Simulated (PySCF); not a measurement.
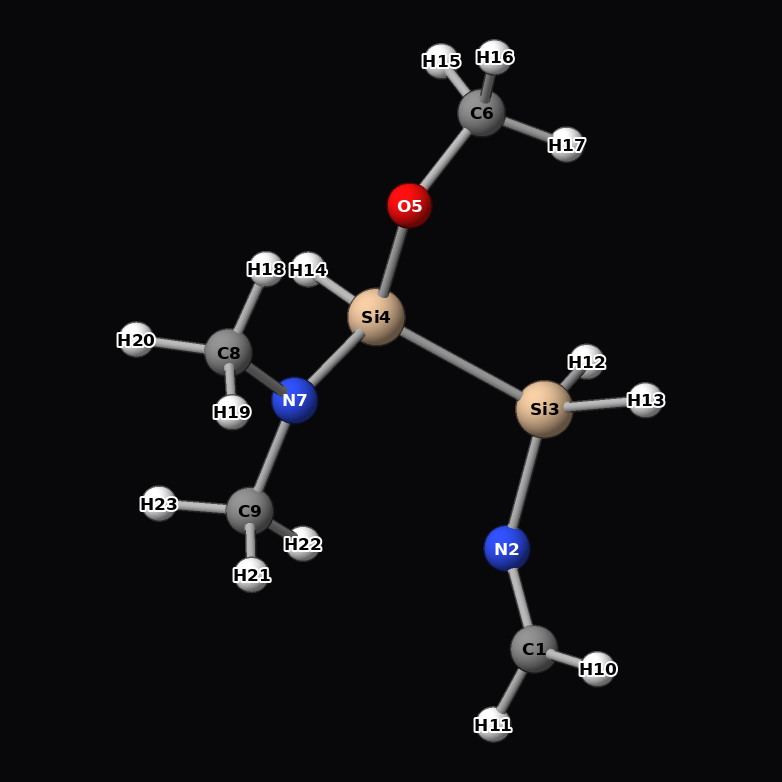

The questions are on Hirshfeld charges. The computed structure is the end point of a GFN2-xTB optimisation. No frequency run is at hand to confirm it as a minimum. Properties computed with PBE0/pcSseg-1, gas phase (PySCF 2.14.0).

List the Hirshfeld charges.

| atom | value (e) |
| --- | --- |
| C1 | 0.03 |
| N2 | −0.22 |
| Si3 | 0.26 |
| Si4 | 0.36 |
| O5 | −0.22 |
| C6 | −0.03 |
| N7 | −0.18 |
| C8 | −0.07 |
| C9 | −0.07 |
| H10 | 0.04 |
| H11 | 0.05 |
| H12 | −0.09 |
| H13 | −0.09 |
| H14 | −0.10 |
| H15 | 0.04 |
| H16 | 0.05 |
| H17 | 0.04 |
| H18 | 0.04 |
| H19 | 0.04 |
| H20 | 0.03 |
| H21 | 0.04 |
| H22 | 0.03 |
| H23 | 0.03 |

The geometry is semi-empirical. Around Si such bond lengths and angles can be off by a tenth of an ångström or more and by several degrees, and values that hang on the shape move with them.

Time and hardware: the PBE0/pcSseg-1 NMR shielding run behind this (23 atoms in its input) took 52 s of wall time on one thread of Arm Neoverse V2, with a peak memory of 1.1 GiB. The host was shared with other jobs, which can slow a run.
